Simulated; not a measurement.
**C2H6S: ladder of methods at one geometry in Python**

How do the methods compare on C2H6S, in result and in cost? The task is a ladder of methods at one geometry, for C2H6S.

Computed with an electronic-structure code through its Python package. The levels of theory stand in the script.

### 1 The structure

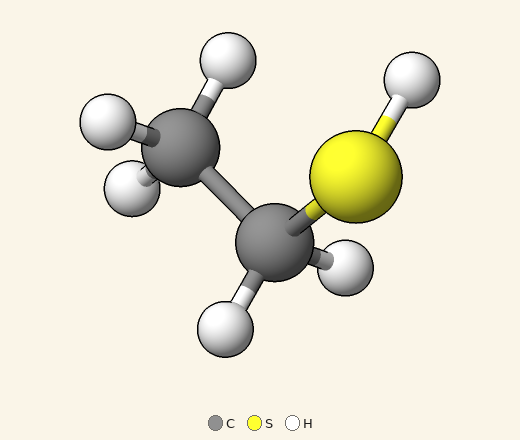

The starting structure, viewed from a chosen angle; carbon grey, sulfur yellow, hydrogen white.

No structure file is read: the coordinates are typed or built in the script.

### 2 The script

Contents of methods_c2h6s.py:

```python
"""One geometry of C2H6S, method by method."""

from pathlib import Path

import dft
import numpy as np


def main() -> None:
    geometry_ang = [
        ("C", [-0.7779, 0.5209, 0.0669]),
        ("C", [0.1078, -0.6945, -0.1334]),
        ("S", [1.7106, -0.4623, 0.6838]),
        ("H", [-1.742, 0.3646, -0.4283]),
        ("H", [-0.3278, 1.4222, -0.3629]),
        ("H", [-0.9768, 0.7029, 1.1285]),
        ("H", [-0.3728, -1.5844, 0.2838]),
        ("H", [0.2777, -0.8679, -1.2003]),
        ("H", [2.1012, 0.5985, -0.0379]),
    ]
    geometry = dft.Crystal.molecule()
    for symbol, xyz in geometry_ang:
        geometry = geometry.atom(symbol, xyz)

    model = geometry.calculation().basis(gaussian="def2-SVP")

    print("functional    E (Ha)        dipole (D)   HOMO (eV)  LUMO (eV)")
    for name in ["blyp", "cam_b3lyp", "revpbe", "lda"]:
        r = model.functional(name).forces().orbitals().run(threads=1, runs_dir="runs").report
        lines = Path(r["orbitals_path"]).read_text().splitlines()
        field_of = lambda key: [line.split("=")[1].strip() for line in lines if line.startswith(key)]
        orbitals = [(27.211386 * float(e), s, float(n)) for e, s, n in zip(field_of("Ene="), field_of("Spin="), field_of("Occup="))]
        homo = max(e for e, _, n in orbitals if n > 0.5)
        lumo = min(e for e, _, n in orbitals if n < 0.5)
        dipole = 4.803205 * np.linalg.norm(r["charge_distribution"]["dipole_moment_e_ang"])
        print(f"{name:10s} {r['free_energy_ev'] / 27.211386246:14.6f} {dipole:9.3f} {homo:11.3f} {lumo:10.3f}")


if __name__ == "__main__":
    main()
```

### 3 The input behind the calls

The package turns the script's settings into the engine's input (first run):

```yaml
crystal:
  periodic: [false, false, false]
  atoms:
    - { symbol: C, position_ang: [-0.7779, 0.5209, 0.0669] }
    - { symbol: C, position_ang: [0.1078, -0.6945, -0.1334] }
    - { symbol: S, position_ang: [1.7106, -0.4623, 0.6838] }
    - { symbol: H, position_ang: [-1.742, 0.3646, -0.4283] }
    - { symbol: H, position_ang: [-0.3278, 1.4222, -0.3629] }
    - { symbol: H, position_ang: [-0.9768, 0.7029, 1.1285] }
    - { symbol: H, position_ang: [-0.3728, -1.5844, 0.2838] }
    - { symbol: H, position_ang: [0.2777, -0.8679, -1.2003] }
    - { symbol: H, position_ang: [2.1012, 0.5985, -0.0379] }
basis:
  gaussian:
    orbitals: def2-SVP
hamiltonian:
  xc: blyp
output:
  orbitals: {}
  forces: true
```

### 4 The run

The run is started by

```
python methods_c2h6s.py
```

Log:

```text
functional    E (Ha)        dipole (D)   HOMO (eV)  LUMO (eV)
blyp          -477.761057     1.446      -5.046      0.240
cam_b3lyp     -477.783672     1.567      -7.884      2.142
revpbe        -477.728513     1.571      -5.229      0.198
lda           -475.675792     1.593      -5.292      0.022
```

Wall time 10 s (1 thread of Intel Xeon Platinum 8375C at 2.90GHz (Ice Lake), shared host); peak memory 0.22 GiB.

### 5 What changed from run to run

The engine's inputs for the other runs:

Run 2, against run 1:

```diff
@@ -17 +17 @@
-  xc: blyp
+  xc: cam_b3lyp
```

Run 3, against run 1:

```diff
@@ -17 +17 @@
-  xc: blyp
+  xc: revpbe
```

Run 4, against run 1:

```diff
@@ -17 +17 @@
-  xc: blyp
+  xc: lda
```

Lines on the test bed's own set-up are left out of the output.

### 6 Run by run

From the records of these 4 runs:

| run | functional | energy (eV) | SCF cycles | CPU time (s) |
| --- | --- | --- | --- | --- |
| 1 | blyp | -13000.5406 | 18 | 2.4 |
| 2 | cam_b3lyp | -13001.1560 | 15 | 3.5 |
| 3 | revpbe | -12999.6551 | 17 | 1.8 |
| 4 | lda | -12943.7977 | 17 | 1.4 |

Totals hang on method, basis and potentials, so only like runs compare.

The fields below are those of run 1.

### 7 The molecule's orbitals and density

The fields below are evaluated on a grid from the run's orbitals.

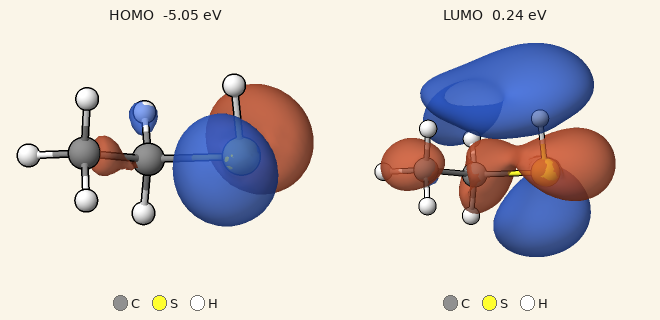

BLYP/def2-SVP orbitals near the gap, drawn at the value that encloses 70 % of each; the two colours are the two signs.

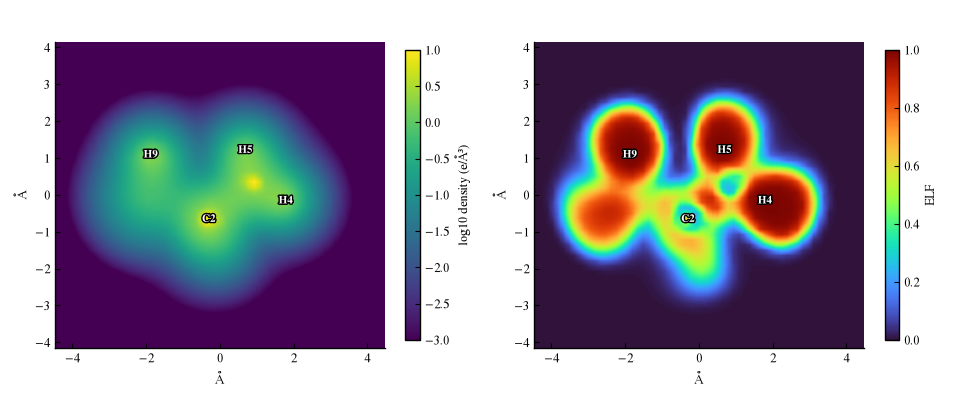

Density (left) and ELF (right) in a plane through or near 4 of the atoms.

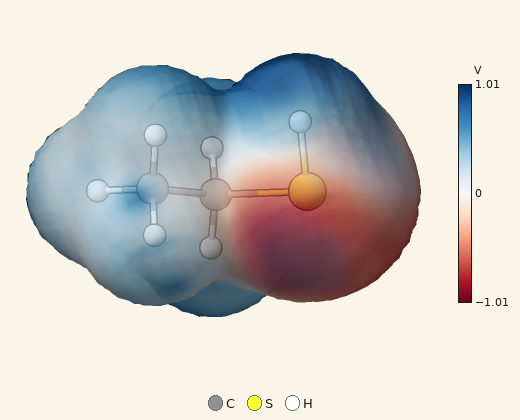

The potential that a unit positive charge feels on the 0.002 e/bohr³ surface, from -1.01 V near S3 to 0.91 V near H9.

### 8 Summary of results

```
                                       quantity    value
                                  runs compared        4
HOMO-LUMO gap of the mean field (BLYP/def2-SVP)  5.29 eV
```

All 4 runs converged (15 to 18 cycles). Caveats:
- The geometry is a force-field or estimated start, not a minimum of this method, and the basis set is short of its limit. A lower total doesn't mark the better method: functionals have no common bound, and MP2 and coupled cluster aren't variational.
- Levels such as HOMO and LUMO are orbital energies: with these approximate functionals they aren't the ionisation energy and electron affinity, and their gap isn't the fundamental gap.
